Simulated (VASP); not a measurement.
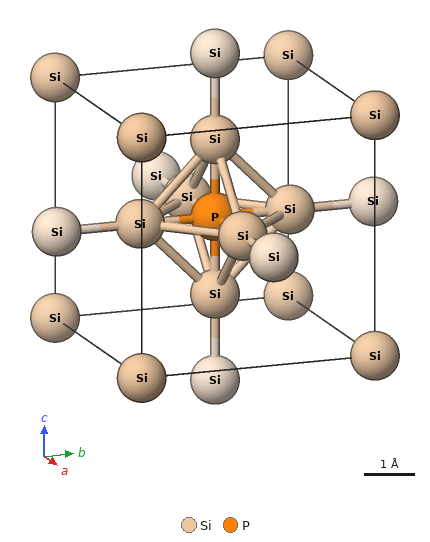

Figure 1. The input geometry (ball-and-stick view of the cell of the calculation, seen slightly off an axis; neighbours outside the cell are drawn fainter).

**Geometry relaxation of Si7P (part 1 of 6)**

System: Si7P (Pm-3m, 8 atoms in the cell).
Method: Kohn-Sham DFT of a periodic cell, PBE, VASP PAW PBE potentials, recommended, no spin polarisation (VASP 6.6.1).

The structure was built on a prototype by a generator; it need not be a known phase. The run did not end well.

## INCAR
```
SYSTEM = Si7P
  PREC = Normal
  ENCUT = 520
  EDIFF = 1E-4
  ISMEAR = 0
  SIGMA = 0.15
  LREAL = .False.
  LASPH = .True.
  NELM = 60
  ALGO = Fast
  ISIF = 3
  LWAVE = .False.
  LCHARG = .False.
  GGA = PE
  IBRION = 2
  NSW = 24
  EDIFFG = -0.08
```

## KPOINTS
```
regular mesh
0
Gamma
  4 4 4
  0 0 0
```

## POSCAR
```
Si7P
1.0
    5.0689034700      0.0000000000      0.0000000000
    0.0000000000      5.0689034700      0.0000000000
    0.0000000000      0.0000000000      5.0689034700
Si P
7 1
Direct
    0.8212355000      0.5000000000      0.5000000000
    0.1787645000      0.5000000000      0.5000000000
    0.5000000000      0.8212355000      0.5000000000
    0.5000000000      0.1787645000      0.5000000000
    0.5000000000      0.5000000000      0.8212355000
    0.5000000000      0.5000000000      0.1787645000
    0.0000000000      0.0000000000      0.0000000000
    0.5000000000      0.5000000000      0.5000000000
```

Run on 1 thread of Intel Xeon @ 2.50GHz (Skylake/Cascade Lake), 64 GiB of memory available, shared host.

Launched with:
```bash
cat potpaw_PBE.64/Si/POTCAR potpaw_PBE.64/P/POTCAR > POTCAR
mpirun -np 1 vasp_std > vasp.out
```

## OSZICAR
```
N       E                     dE             d eps       ncg     rms          rms(c)
DAV:   1     0.199840831689E+03    0.19984E+03   -0.14108E+04   420   0.132E+03
DAV:   2     0.739249057289E+01   -0.19245E+03   -0.18445E+03   580   0.238E+02
DAV:   3    -0.866966109196E+01   -0.16062E+02   -0.15183E+02   574   0.651E+01
DAV:   4    -0.916136354662E+01   -0.49170E+00   -0.48480E+00   574   0.125E+01
DAV:   5    -0.917764383027E+01   -0.16280E-01   -0.16268E-01   550   0.215E+00    0.357E+01
RMM:   6     0.105379809812E+02    0.19716E+02   -0.78927E+01   442   0.312E+01    0.182E+01
RMM:   7     0.102134148076E+02   -0.32457E+00   -0.15404E+01   453   0.143E+01    0.116E+01
RMM:   8     0.103599421610E+02    0.14653E+00   -0.16220E+00   449   0.591E+00    0.530E+00
RMM:   9     0.102682369757E+02   -0.91705E-01   -0.14167E+00   467   0.341E+00    0.131E+00
RMM:  10     0.103275903557E+02    0.59353E-01   -0.92021E-02   460   0.153E+00    0.106E+00
RMM:  11     0.103879177369E+02    0.60327E-01   -0.28963E-01   483   0.126E+00    0.611E-01
RMM:  12     0.103868681334E+02   -0.10496E-02   -0.42780E-02   463   0.667E-01    0.232E-01
RMM:  13     0.103880062024E+02    0.11381E-02   -0.77817E-03   436   0.294E-01    0.205E-01
RMM:  14     0.103889173977E+02    0.91120E-03   -0.67518E-03   423   0.218E-01    0.102E-01
RMM:  15     0.103890559939E+02    0.13860E-03   -0.60550E-04   314   0.109E-01    0.522E-02
RMM:  16     0.103891233939E+02    0.67400E-04   -0.17488E-04   257   0.476E-02
   1 F= 0.10389123E+02 E0= 0.10440556E+02  d E =0.103891E+02
       N       E                     dE             d eps       ncg     rms          rms(c)
DAV:   1     0.415192857120E+03    0.40480E+03   -0.24798E+03   613   0.150E+02    0.320E+02
RMM:   2     0.419105525716E+03    0.39127E+01   -0.38177E+02   427   0.916E+01    0.237E+02
RMM:   3     0.419171832287E+03    0.66307E-01   -0.13698E+02   440   0.643E+01    0.330E+01
RMM:   4     0.446755284080E+03    0.27583E+02   -0.32449E+01   440   0.294E+01    0.334E+01
RMM:   5     0.448882897251E+03    0.21276E+01   -0.93546E+00   493   0.143E+01    0.631E+01
RMM:   6     0.440517909506E+03   -0.83650E+01   -0.23233E+01   496   0.156E+01    0.166E+02
RMM:   7     0.450860199738E+03    0.10342E+02   -0.73962E+00   430   0.105E+01    0.115E+02
RMM:   8     0.450514541274E+03   -0.34566E+00   -0.22422E+00   441   0.549E+00    0.202E+02
RMM:   9     0.449364043224E+03   -0.11505E+01   -0.67734E-01   464   0.306E+00    0.218E+02
RMM:  10     0.448980047976E+03   -0.38400E+00   -0.17339E-01   535   0.168E+00    0.231E+02
RMM:  11     0.449460813520E+03    0.48077E+00   -0.48358E-02   482   0.677E-01    0.229E+02
RMM:  12     0.450377315102E+03    0.91650E+00   -0.66314E-01   560   0.180E+00    0.220E+02
RMM:  13     0.450742384738E+03    0.36507E+00   -0.11600E+00   673   0.264E+00    0.161E+02
RMM:  14     0.449498142353E+03   -0.12442E+01   -0.35020E+00   782   0.569E+00    0.376E+01
RMM:  15     0.445885997620E+03   -0.36121E+01   -0.10640E+00   553   0.211E+00    0.315E+01
RMM:  16     0.447044675395E+03    0.11587E+01   -0.99806E-02   488   0.922E-01    0.278E+01
RMM:  17     0.449821673496E+03    0.27770E+01   -0.13234E+00   704   0.295E+00    0.337E+01
RMM:  18     0.451015087194E+03    0.11934E+01   -0.41209E-01   648   0.216E+00    0.119E+01
RMM:  19     0.450355183349E+03   -0.65990E+00   -0.35575E-01   673   0.238E+00    0.287E+01
RMM:  20     0.451241894596E+03    0.88671E+00   -0.42629E-01   527   0.154E+00    0.202E+01
RMM:  21     0.451406424153E+03    0.16453E+00   -0.15762E-01   586   0.119E+00    0.600E+00
RMM:  22     0.451543190224E+03    0.13677E+00   -0.20270E-02   452   0.600E-01    0.312E+00
RMM:  23     0.451609254436E+03    0.66064E-01   -0.74925E-03   476   0.357E-01    0.148E+00
RMM:  24     0.451608243358E+03   -0.10111E-02   -0.16138E-03   442   0.202E-01    0.137E+00
RMM:  25     0.451610172737E+03    0.19294E-02   -0.58890E-03   574   0.250E-01    0.426E+00
RMM:  26     0.451619329118E+03    0.91564E-02   -0.31039E-03   479   0.242E-01    0.286E+00
RMM:  27     0.451618389835E+03   -0.93928E-03   -0.21600E-03   450   0.196E-01    0.332E+00
RMM:  28     0.451618429076E+03    0.39242E-04   -0.20867E-03   364   0.130E-01    0.266E+00
RMM:  29     0.451618968979E+03    0.53990E-03   -0.82525E-04   320   0.914E-02    0.103E+00
RMM:  30     0.451619470793E+03    0.50181E-03   -0.56971E-04   251   0.712E-02    0.556E-01
RMM:  31     0.451619185390E+03   -0.28540E-03   -0.48892E-04   250   0.457E-02    0.284E-01
RMM:  32     0.451619282646E+03    0.97256E-04   -0.92483E-04   237   0.321E-02
   2 F= 0.45161928E+03 E0= 0.45178750E+03  d E =0.441230E+03
       N       E                     dE             d eps       ncg     rms          rms(c)
DAV:   1    -0.103174098308E+03   -0.55479E+03   -0.47691E+03   500   0.383E+02    0.429E+02
RMM:   2     0.253600059125E+02    0.12853E+03   -0.23546E+02   436   0.748E+01    0.288E+02
RMM:   3     0.454832033961E+02    0.20123E+02   -0.52509E+02   673   0.878E+01    0.266E+01
RMM:   4     0.462425846603E+02    0.75938E+00   -0.13300E+02   531   0.491E+01    0.374E+01
RMM:   5     0.471434442823E+02    0.90086E+00   -0.12009E+01   548   0.186E+01    0.347E+01
RMM:   6     0.330634742211E+02   -0.14080E+02   -0.23276E+01   591   0.169E+01    0.433E+01
RMM:   7     0.543010712802E+02    0.21238E+02   -0.13123E+02   720   0.372E+01    0.780E+00
RMM:   8     0.554402175080E+02    0.11391E+01   -0.35006E+00   444   0.907E+00    0.566E+00
RMM:   9     0.550791612206E+02   -0.36106E+00   -0.11462E+00   497   0.410E+00    0.485E+00
RMM:  10     0.558193215434E+02    0.74016E+00   -0.54504E+00   583   0.740E+00    0.371E+00
RMM:  11     0.558671277912E+02    0.47806E-01   -0.30389E-01   423   0.265E+00    0.159E+00
RMM:  12     0.558661433323E+02   -0.98446E-03   -0.58628E-02   480   0.100E+00    0.940E-01
RMM:  13     0.558657298952E+02   -0.41344E-03   -0.19890E-02   487   0.534E-01    0.122E-01
RMM:  14     0.558650084001E+02   -0.72150E-03   -0.76627E-03   462   0.271E-01    0.142E-01
RMM:  15     0.558646642626E+02   -0.34414E-03   -0.49524E-03   450   0.172E-01    0.355E-02
RMM:  16     0.558643026817E+02   -0.36158E-03   -0.35492E-03   267   0.852E-02    0.214E-02
RMM:  17     0.558640107552E+02   -0.29193E-03   -0.29390E-03   255   0.487E-02    0.166E-02
RMM:  18     0.558637427535E+02   -0.26800E-03   -0.26743E-03   236   0.386E-02    0.860E-03
RMM:  19     0.558635072400E+02   -0.23551E-03   -0.22896E-03   189   0.290E-02    0.694E-03
RMM:  20     0.558632738860E+02   -0.23335E-03   -0.22795E-03   108   0.215E-02    0.572E-03
RMM:  21     0.558630758749E+02   -0.19801E-03   -0.19183E-03    88   0.197E-02    0.728E-03
RMM:  22     0.558628793947E+02   -0.19648E-03   -0.19217E-03    85   0.200E-02    0.684E-03
RMM:  23     0.558627151548E+02   -0.16424E-03   -0.15995E-03    67   0.183E-02    0.749E-03
RMM:  24     0.558625513732E+02   -0.16378E-03   -0.16004E-03    66   0.181E-02    0.942E-03
RMM:  25     0.558624116259E+02   -0.13975E-03   -0.13550E-03    65   0.178E-02    0.114E-02
RMM:  26     0.558622737519E+02   -0.13787E-03   -0.13448E-03    64   0.176E-02    0.137E-02
RMM:  27     0.558621565124E+02   -0.11724E-03   -0.11383E-03    62   0.174E-02    0.156E-02
RMM:  28     0.558620403270E+02   -0.11619E-03   -0.11328E-03    62   0.172E-02    0.179E-02
RMM:  29     0.558619412897E+02   -0.99037E-04   -0.96205E-04    62   0.170E-02
   3 F= 0.55861941E+02 E0= 0.55912498E+02  d E =0.454728E+02
       N       E                     dE             d eps       ncg     rms          rms(c)
DAV:   1     0.350573694687E+02   -0.20805E+02   -0.95230E+01   460   0.463E+01    0.111E+01
RMM:   2     0.379088545541E+02    0.28515E+01   -0.88300E+00   423   0.141E+01    0.518E+00
RMM:   3     0.384841985254E+02    0.57534E+00   -0.27176E+00   425   0.788E+00    0.220E+00
RMM:   4     0.385337698373E+02    0.49571E-01   -0.16679E+00   445   0.564E+00    0.148E+00
RMM:   5     0.385337299197E+02   -0.39918E-04   -0.25746E-01   449   0.297E+00    0.757E-01
RMM:   6     0.385290833568E+02   -0.46466E-02   -0.68241E-02   471   0.141E+00    0.539E-01
RMM:   7     0.385282061746E+02   -0.87718E-03   -0.43067E-02   456   0.810E-01    0.153E-01
RMM:   8     0.385295829215E+02    0.13767E-02   -0.90538E-03   427   0.456E-01    0.876E-02
RMM:   9     0.385294496380E+02   -0.13328E-03   -0.29930E-03   450   0.207E-01    0.721E-02
RMM:  10     0.385293952311E+02   -0.54407E-04   -0.68878E-04   314   0.103E-01
   4 F= 0.38529395E+02 E0= 0.38564370E+02  d E =0.281403E+02
       N       E                     dE             d eps       ncg     rms          rms(c)
DAV:   1     0.262783684410E+02   -0.12251E+02   -0.11306E+02   478   0.528E+01    0.140E+01
RMM:   2     0.292864192774E+02    0.30081E+01   -0.12383E+01   425   0.170E+01    0.673E+00
RMM:   3     0.305027335635E+02    0.12163E+01   -0.31166E+00   425   0.865E+00    0.320E+00
RMM:   4     0.306242912909E+02    0.12156E+00   -0.20893E+00   434   0.630E+00    0.123E+00
RMM:   5     0.306081974559E+02   -0.16094E-01   -0.34393E-01   440   0.346E+00    0.103E+00
RMM:   6     0.306222565248E+02    0.14059E-01   -0.88200E-02   477   0.165E+00    0.700E-01
RMM:   7     0.306093181257E+02   -0.12938E-01   -0.31045E-02   444   0.791E-01    0.722E-01
RMM:   8     0.306219134623E+02    0.12595E-01   -0.31262E-02   432   0.721E-01    0.400E-01
RMM:   9     0.306236051237E+02    0.16917E-02   -0.35569E-03   432   0.356E-01    0.118E-01
RMM:  10     0.306233623741E+02   -0.24275E-03   -0.16303E-03   380   0.151E-01    0.126E-01
RMM:  11     0.306235562965E+02    0.19392E-03    0.11203E-04   360   0.104E-01    0.103E-01
RMM:  12     0.306236313409E+02    0.75044E-04   -0.49088E-04   343   0.103E-01
   5 F= 0.30623631E+02 E0= 0.30680051E+02  d E =0.202345E+02
       N       E                     dE             d eps       ncg     rms          rms(c)
DAV:   1    -0.196442891135E+01   -0.32588E+02   -0.12254E+02   425   0.467E+01    0.116E+01
RMM:   2     0.349182666746E+01    0.54563E+01   -0.10444E+01   422   0.156E+01    0.701E+00
RMM:   3     0.444586073403E+01    0.95403E+00   -0.19847E+00   421   0.727E+00    0.355E+00
RMM:   4     0.480725551395E+01    0.36139E+00   -0.24199E+00   433   0.643E+00    0.139E+00
RMM:   5     0.482299884005E+01    0.15743E-01   -0.28588E-01   430   0.310E+00    0.609E-01
RMM:   6     0.482386777078E+01    0.86893E-03   -0.10497E-01   476   0.160E+00    0.586E-01
RMM:   7     0.482277719545E+01   -0.10906E-02   -0.21543E-02   478   0.715E-01    0.353E-01
RMM:   8     0.482421768140E+01    0.14405E-02   -0.85597E-03   436   0.424E-01    0.911E-02
RMM:   9     0.482413115443E+01   -0.86527E-04   -0.17526E-03   439   0.202E-01    0.955E-02
RMM:  10     0.482408380308E+01   -0.47351E-04   -0.52363E-04   308   0.109E-01
   6 F= 0.48240838E+01 E0= 0.48554691E+01  d E =-.257995E+02
       N       E                     dE             d eps       ncg     rms          rms(c)
DAV:   1    -0.228185852653E+02   -0.27643E+02   -0.21596E+02   440   0.568E+01    0.123E+01
RMM:   2    -0.150773823258E+02    0.77412E+01   -0.12307E+01   422   0.168E+01    0.870E+00
RMM:   3    -0.145118225143E+02    0.56556E+00   -0.24473E+00   428   0.762E+00    0.556E+00
RMM:   4    -0.125868460073E+02    0.19250E+01   -0.85272E+00   513   0.106E+01    0.227E+00
RMM:   5    -0.125325368317E+02    0.54309E-01   -0.42630E-01   437   0.344E+00    0.151E+00
RMM:   6    -0.125018833759E+02    0.30653E-01   -0.29690E-01   442   0.201E+00    0.655E-01
RMM:   7    -0.124951341757E+02    0.67492E-02   -0.48788E-02   492   0.899E-01    0.254E-01
RMM:   8    -0.124968683584E+02   -0.17342E-02   -0.16568E-02   514   0.390E-01    0.224E-01
RMM:   9    -0.124973172090E+02   -0.44885E-03   -0.42099E-03   404   0.162E-01    0.203E-01
RMM:  10    -0.124981964065E+02   -0.87920E-03   -0.22603E-03   403   0.133E-01    0.127E-01
RMM:  11    -0.124983546088E+02   -0.15820E-03   -0.37511E-03   504   0.213E-01    0.872E-02
RMM:  12    -0.124984138352E+02   -0.59226E-04   -0.65803E-04   245   0.709E-02
   7 F= -.12498414E+02 E0= -.12456131E+02  d E =-.431220E+02
       N       E                     dE             d eps       ncg     rms          rms(c)
DAV:   1    -0.395162225162E+02   -0.27018E+02   -0.54404E+02   462   0.807E+01    0.153E+01
RMM:   2    -0.328924934451E+02    0.66237E+01   -0.22613E+01   421   0.234E+01    0.159E+01
RMM:   3    -0.253596266427E+02    0.75329E+01   -0.41322E+00   440   0.939E+00    0.897E+00
RMM:   4    -0.194217887991E+02    0.59378E+01   -0.24739E+01   565   0.166E+01    0.428E+00
RMM:   5    -0.190917900084E+02    0.33000E+00   -0.93863E-01   444   0.384E+00    0.212E+00
RMM:   6    -0.192388982381E+02   -0.14711E+00   -0.55959E-01   465   0.239E+00    0.257E+00
RMM:   7    -0.191607165029E+02    0.78182E-01   -0.40029E-01   493   0.196E+00    0.129E+00
RMM:   8    -0.191587698087E+02    0.19467E-02   -0.15959E-01   522   0.912E-01    0.747E-01
RMM:   9    -0.192133297807E+02   -0.54560E-01   -0.18312E-01   533   0.717E-01    0.142E+00
RMM:  10    -0.191607273724E+02    0.52602E-01   -0.28909E-01   599   0.122E+00    0.268E-01
RMM:  11    -0.191871255766E+02   -0.26398E-01   -0.14866E-01   568   0.833E-01    0.565E-01
RMM:  12    -0.191794153712E+02    0.77102E-02   -0.17424E-02   485   0.341E-01    0.424E-01
RMM:  13    -0.191748816986E+02    0.45337E-02   -0.68731E-02   547   0.426E-01    0.713E-02
RMM:  14    -0.191766758337E+02   -0.17941E-02   -0.19573E-02   509   0.225E-01    0.116E-01
RMM:  15    -0.191770428967E+02   -0.36706E-03   -0.77604E-03   373   0.105E-01    0.128E-01
RMM:  16    -0.191772442582E+02   -0.20136E-03   -0.61973E-03   330   0.743E-02    0.105E-01
RMM:  17    -0.191774085336E+02   -0.16428E-03   -0.56738E-03   419   0.821E-02    0.602E-02
RMM:  18    -0.191779696170E+02   -0.56108E-03   -0.98530E-03   497   0.135E-01    0.665E-02
RMM:  19    -0.191781397291E+02   -0.17011E-03   -0.30203E-03   266   0.556E-02    0.583E-02
RMM:  20    -0.191782963830E+02   -0.15665E-03   -0.38540E-03   328   0.610E-02    0.143E-02
RMM:  21    -0.191785463035E+02   -0.24992E-03   -0.24754E-03   182   0.314E-02    0.975E-03
RMM:  22    -0.191787431352E+02   -0.19683E-03   -0.19259E-03   145   0.260E-02    0.725E-03
RMM:  23    -0.191789127238E+02   -0.16959E-03   -0.16657E-03   100   0.220E-02    0.895E-03
RMM:  24    -0.191790900403E+02   -0.17732E-03   -0.17493E-03    83   0.207E-02    0.150E-02
RMM:  25    -0.191792305902E+02   -0.14055E-03   -0.13711E-03    78   0.197E-02    0.184E-02
RMM:  26    -0.191793597659E+02   -0.12918E-03   -0.12306E-03    72   0.187E-02    0.235E-02
RMM:  27    -0.191794830573E+02   -0.12329E-03   -0.12008E-03    75   0.184E-02    0.282E-02
RMM:  28    -0.191795930036E+02   -0.10995E-03   -0.10195E-03    77   0.188E-02    0.330E-02
RMM:  29    -0.191797002067E+02   -0.10720E-03   -0.10689E-03    71   0.182E-02    0.372E-02
RMM:  30    -0.191798006435E+02   -0.10044E-03   -0.87342E-04    76   0.191E-02    0.424E-02
RMM:  31    -0.191798983798E+02   -0.97736E-04   -0.96731E-04    66   0.188E-02
   8 F= -.19179898E+02 E0= -.19031805E+02  d E =-.498035E+02
       N       E                     dE             d eps       ncg     rms          rms(c)
DAV:   1    -0.192483348730E+02   -0.68534E-01   -0.15187E+00   532   0.447E+00    0.129E+00
RMM:   2    -0.197020601508E+02   -0.45373E+00   -0.34915E-01   439   0.182E+00    0.668E+00
RMM:   3    -0.192166338236E+02    0.48543E+00   -0.14084E-01   463   0.944E-01    0.113E+00
RMM:   4    -0.191906033293E+02    0.26030E-01   -0.71924E-02   448   0.665E-01    0.387E-01
RMM:   5    -0.191831410166E+02    0.74623E-02   -0.35853E-02   435   0.678E-01    0.140E-01
RMM:   6    -0.191837227366E+02   -0.58172E-03   -0.63380E-03   486   0.297E-01    0.140E-01
RMM:   7    -0.191837660253E+02   -0.43289E-04   -0.13513E-03   390   0.128E-01    0.106E-01
RMM:   8    -0.191838126079E+02   -0.46583E-04   -0.48078E-04   309   0.818E-02
   9 F= -.19183813E+02 E0= -.19013090E+02  d E =-.498074E+02
       N       E                     dE             d eps       ncg     rms          rms(c)
DAV:   1    -0.194295197774E+02   -0.24575E+00   -0.55890E+00   430   0.869E+00    0.266E+00
RMM:   2    -0.209781809010E+02   -0.15487E+01   -0.13940E+00   457   0.303E+00    0.944E+00
RMM:   3    -0.194334066426E+02    0.15448E+01   -0.31850E-01   464   0.162E+00    0.294E+00
RMM:   4    -0.191639301266E+02    0.26948E+00   -0.30026E-01   459   0.126E+00    0.823E-01
RMM:   5    -0.192111927098E+02   -0.47263E-01   -0.53939E-01   500   0.156E+00    0.168E+00
RMM:   6    -0.191444706908E+02    0.66722E-01   -0.21465E-01   467   0.106E+00    0.523E-01
RMM:   7    -0.191383154148E+02    0.61553E-02   -0.84618E-03   441   0.390E-01    0.258E-01
RMM:   8    -0.191436117136E+02   -0.52963E-02   -0.32816E-02   488   0.313E-01    0.449E-01
RMM:   9    -0.191378315807E+02    0.57801E-02   -0.79095E-03   463   0.199E-01    0.354E-02
RMM:  10    -0.191379528882E+02   -0.12131E-03   -0.10303E-03   319   0.780E-02    0.204E-02
RMM:  11    -0.191380009547E+02   -0.48066E-04   -0.33878E-04   232   0.404E-02
  10 F= -.19138001E+02 E0= -.18948402E+02  d E =-.497616E+02
       N       E                     dE             d eps       ncg     rms          rms(c)
DAV:   1    -0.198390552498E+02   -0.70110E+00   -0.42553E+00   420   0.785E+00    0.253E+00
RMM:   2    -0.211341291306E+02   -0.12951E+01   -0.69045E-01   429   0.279E+00    0.394E+00
RMM:   3    -0.198976391275E+02    0.12365E+01   -0.10250E-01   435   0.117E+00    0.306E+00
RMM:   4    -0.223077697446E+02   -0.24101E+01   -0.13294E+00   480   0.248E+00    0.946E+00
RMM:   5    -0.210350413761E+02    0.12727E+01   -0.84934E-01   553   0.216E+00    0.396E+00
RMM:   6    -0.200040289905E+02    0.10310E+01   -0.74420E-02   437   0.842E-01    0.333E+00
RMM:   7    -0.197493321963E+02    0.25470E+00   -0.19890E-02   450   0.386E-01    0.243E+00
RMM:   8    -0.196798328419E+02    0.69499E-01   -0.17547E-02   458   0.213E-01    0.146E+00
RMM:   9    -0.196591711149E+02    0.20662E-01   -0.64952E-03   445   0.146E-01    0.651E-01
RMM:  10    -0.196565856764E+02    0.25854E-02   -0.14051E-02   464   0.166E-01    0.531E-01
RMM:  11    -0.196531519617E+02    0.34337E-02   -0.40736E-03   435   0.134E-01    0.336E-01
RMM:  12    -0.196544379772E+02   -0.12860E-02   -0.61185E-03   552   0.220E-01    0.594E-01
RMM:  13    -0.196510013030E+02    0.34367E-02   -0.31858E-03   368   0.108E-01    0.241E-01
RMM:  14    -0.196503783150E+02    0.62299E-03   -0.16455E-03   269   0.643E-02    0.171E-02
RMM:  15    -0.196508136978E+02   -0.43538E-03   -0.13252E-03   227   0.348E-02    0.159E-01
```

Time and hardware: the PBE cell relaxation behind this (8 atoms in its input) lasted 5.4 min of wall time on one MPI rank of Intel Xeon Platinum 8259CL (Skylake/Cascade Lake). The machine was shared with other jobs, which can slow a run.
